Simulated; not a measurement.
# Where in k electrons pass: Σ5(210) grain boundary in fcc Rh with Bi (substitutional)

Electrons pass Σ5(210) grain boundary in fcc Rh with Bi (substitutional) along the stacking direction (PBE). Each point is one wave vector in the plane, which is kept on the way through; one spin is counted, at the Fermi level. The mesh has 18 × 18 points. Spin–orbit coupling is left out, which changes the bands of Bi strongly. The cell repeats in the plane, so there is one such atom to every 16 Å².

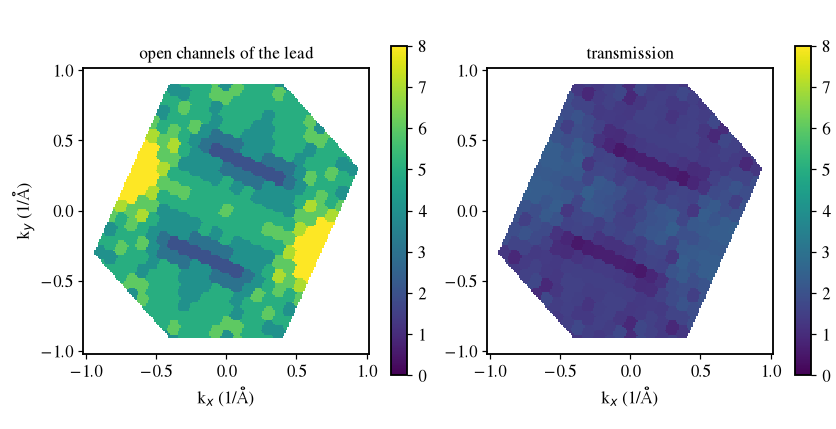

Averaged over the zone the lead offers 4.88 channels a cell and 1.6 pass, 32 %.

Unless a measurement is named, the values are calculated.

Measured cost: 9.2 min on 4 threads of Intel Xeon Platinum 8488C (Sapphire Rapids), shared host (SCF and transmission, PBE, BiRh47, 48 atoms, k-mesh 7×7×1, cutoff 420 eV).
